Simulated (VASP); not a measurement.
# How biaxial strain in the (001) plane changes GaP (F-43m), part 2 of 2

Strain engineering needs slopes: what does biaxial strain in the (001) plane do to the lattice and the band edges of GaP?

VASP 6.6.1, plane waves and PAW; the level of theory is named at each step.

So far. Step 5 (Band edges, LDA): The run ends at a pressure of -0.52 GPa.

## 6. All members

LASPH is off in runs at LDA and on in runs at HSE06.

Hybrid runs start from orbitals of a short LDA run, not shown.

Runs beyond LDA use the data sets made with LDA; this shifts their levels slightly, and their total energies have another zero.

The other members went through these steps as far as the tables show, with the same cutoff and, step by step, the same mesh; 35 runs are not shown. The session took 2.9 core hours (wall time by ranks) on a shared machine.

```
in-plane strain (%)  strain along the normal (%)  in-plane stress, tension positive (GPa)  energy above the unstrained row (meV/atom)  gap on the mesh, LDA (eV)
             -2.000                        1.772                                   -3.177                                       7.842                      1.171
             -1.000                        0.889                                   -1.534                                       1.991                      1.288
             -0.500                        0.447                                   -0.750                                       0.533                      1.345
                  0                        0.000                                    0.006                                       0.000                      1.402
              0.500                       -0.456                                    0.736                                       0.405                      1.317
              1.000                       -0.905                                    1.447                                       1.676                      1.235
              2.000                       -1.834                                    2.784                                       6.750                      1.072
```

Slopes at zero strain, from cubics through all rows: strain ratio -0.898, stress over strain 149 GPa. For a cubic crystal strained in (001) the ratio is −2C₁₂/C₁₁.

Band edges at HSE06, counted from the valence-band top at Γ, with one row partly withheld:

```
in-plane strain (%)  gap (eV)  conduction band at Γ (eV)  Δ or X valley along z (eV)  Δ or X valley along x (eV)  L valley along [111] (eV)  L valley along [-111] (eV)  second valence level below the top (eV)  third valence level below the top (eV)
             -2.000     1.985                      3.226                       2.306                       1.981                      2.591                       2.591                                    0.000                                   0.248
             -1.000     2.105                      3.172                           ?                       2.101                      2.626                       2.626                                    0.000                                   0.119
             -0.500     2.164                      3.142                       2.245                       2.159                      2.634                       2.634                                    0.000                                   0.059
                  0     2.221                      3.111                       2.217                       2.217                      2.637                       2.637                                    0.000                                   0.000
              0.500     2.137                      3.023                       2.134                       2.217                      2.578                       2.578                                    0.057                                   0.057
              1.000     2.055                      2.935                       2.053                       2.219                      2.516                       2.516                                    0.111                                   0.111
              2.000     1.891                      2.763                       1.891                       2.229                      2.385                       2.385                                    0.215                                   0.215
```

Conduction masses, in electron masses:

```
in-plane strain (%)  conduction mass at Γ, along the axis  conduction mass at Γ, across it  L [111] mass, longitudinal  L [111] mass, transverse along [1-10]
             -2.000                                 0.148                            0.152                       1.636                                  0.164
             -1.000                                 0.147                            0.149                       1.677                                  0.151
             -0.500                                 0.145                            0.146                       1.685                                  0.146
                  0                                 0.144                            0.144                       1.699                                  0.142
              0.500                                 0.143                            0.142                       1.692                                  0.137
              1.000                                 0.142                            0.140                       1.666                                  0.134
              2.000                                 0.139                            0.136                       1.612                                  0.127
```

Band edges at LDA, counted from the valence-band top at Γ:

```
in-plane strain (%)  gap (eV)  conduction band at Γ (eV)  Δ or X valley along z (eV)  Δ or X valley along x (eV)  L valley along [111] (eV)  L valley along [-111] (eV)  second valence level below the top (eV)  third valence level below the top (eV)
             -2.000     1.155                      2.007                       1.487                       1.155                      1.571                       1.571                                    0.000                                   0.237
             -1.000     1.271                      1.959                       1.435                       1.270                      1.603                       1.603                                    0.000                                   0.114
             -0.500     1.328                      1.932                       1.410                       1.327                      1.611                       1.611                                    0.000                                   0.056
                  0     1.384                      1.905                       1.383                       1.383                      1.615                       1.615                                    0.000                                   0.000
              0.500     1.302                      1.823                       1.301                       1.385                      1.560                       1.560                                    0.054                                   0.054
              1.000     1.221                      1.741                       1.221                       1.388                      1.503                       1.503                                    0.106                                   0.106
              2.000     1.062                      1.582                       1.062                       1.398                      1.383                       1.383                                    0.205                                   0.205
```

Conduction masses, in electron masses:

```
in-plane strain (%)  conduction mass at Γ, along the axis  conduction mass at Γ, across it  L [111] mass, longitudinal  L [111] mass, transverse along [1-10]
             -2.000                                 0.125                            0.124                       1.801                                  0.150
             -1.000                                 0.120                            0.120                       1.796                                  0.140
             -0.500                                 0.118                            0.118                       1.830                                  0.136
                  0                                 0.116                            0.116                       1.831                                  0.132
              0.500                                 0.113                            0.114                       1.839                                  0.129
              1.000                                 0.111                            0.112                       1.793                                  0.125
              2.000                                 0.104                            0.107                       1.740                                  0.120
```

## 7. Working out the slope

The quantity to fit is the splitting of the Δ or X valleys (z less x) at HSE06: 0.324, 0.086, 0.000, -0.083, -0.165, -0.338 eV in the rows shown.

Fitting a parabola to the 6 known rows (d: strain along the axis less the strain across it, in %) gives E = − 4.05e-4 d² + 0.08713 d + 0.001636 in eV; the residuals are 0.0012 eV r.m.s.

For the withheld row, d = 1.889, the fit gives 0.1648 eV.

## 8. Checking the prediction

The calculation gives 0.1657 eV, so the prediction is 0.0009 eV too low, within twice the residual of the fit.

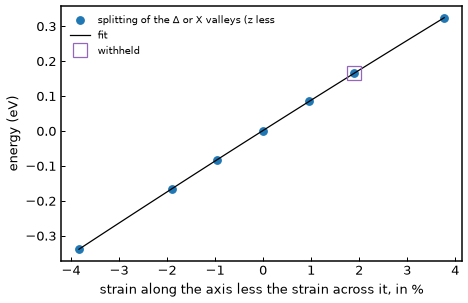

The rows, the fit and the withheld row.

The splitting is Ξu times d, with d as a fraction, so the linear term gives Ξu = 8.7 eV.

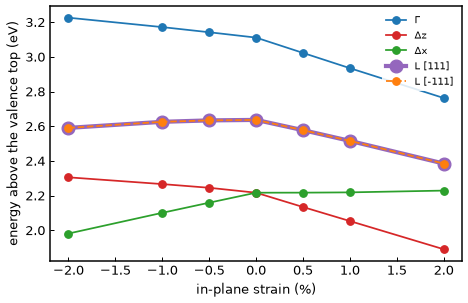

Conduction valleys at HSE06.

## 9. What came out

| Quantity | Value |
| --- | --- |
| ratio of normal to in-plane strain | -0.898 |
| biaxial modulus | 149 GPa |
| gap of the unstrained cell, HSE06 | 2.22 eV |
| gap of the unstrained cell, LDA | 1.38 eV |
| shear deformation potential Ξu of the Δ or X valleys | 8.7 eV |
| error of the predicted row | -0.9 meV |
| valence shear potential \|b\|, HSE06 | 2.02 eV |

As a check, the curvature of the energy gives 150 GPa for the same modulus (energy per volume = M × strain²), 0 % from the slope of the stress. At HSE06 the lowest conduction valley is Δ or X throughout, and the gap runs between 1.89 and 2.22 eV. At LDA the lowest conduction valley is Δ or X throughout, and the gap runs between 1.06 and 1.38 eV. Without spin-orbit coupling the three valence levels split by 3|b| times the difference of the strains; the rows within 1 % give |b| = 2.02 eV. Hole masses are left out throughout, since the top bands are degenerate or cross in many series; of conduction masses, those of the Γ, L and (for Si and Ge under (001) strain) Δ valleys are kept where they change by under an eighth between rows. HSE06 ran on a coarser mesh than the semilocal levels. Semilocal gaps are as a rule too small. Spin-orbit coupling is left out at HSE06 and LDA, so the valence splittings there lack it. Δ or X levels are the lowest on their line, refined by a parabola unless they lie at X; the gap is read from all points sampled and can differ from the lowest valley by some meV, or by tens of meV where strain moves the valence top off Γ. Temperature, zero-point motion and excitons are left out.

Wall times in the study that this comes from, which may hold more runs than are used here (VASP, GaP, 2 atoms, cutoff 450 eV), on shared hosts:

| run | level | k-mesh | hardware | runs | wall time |
| --- | --- | --- | --- | --- | --- |
| cell relaxation | LDA | 10×10×10 | 16 MPI ranks of Intel Xeon Platinum 8259CL at 2.50GHz (Skylake/Cascade Lake) | 2 | 3.2 to 6.4 s each |
| relaxation of atoms | LDA | 10×10×10 | 4 MPI ranks of Intel Xeon Platinum 8259CL at 2.50GHz (Skylake/Cascade Lake) | 13 | 6.6 to 12 s each |
| SCF and bands | HSE06 | 5×5×5 | 4 MPI ranks of Intel Xeon Platinum 8259CL at 2.50GHz (Skylake/Cascade Lake) | 7 | 4.9 to 5.7 min each |
| SCF and bands | LDA | 8×8×8 | 4 MPI ranks of Intel Xeon Platinum 8259CL at 2.50GHz (Skylake/Cascade Lake) | 6 | 6.6 to 9.2 s each |
| SCF | LDA | 5×5×5 | 4 MPI ranks of Intel Xeon Platinum 8259CL at 2.50GHz (Skylake/Cascade Lake) | 5 | 2.4 to 2.8 s each |

[Lines on the potential files, build, host, timing and source positions are cut from VASP's logs without a mark.]

[Logs are printed without paths, hosts, clocks, repeated set-up lines and the standing remarks that a program may print on its own settings, such as how far it seeks lower states.]

[Hosts, paths, dates, database ids (printed as entryN), source tags and the programs' standing remarks are cut or masked in the printed files.]

[In band tables of VASP the shares of atoms and orbitals are scaled to a sum of 1 inside the atoms' spheres.]
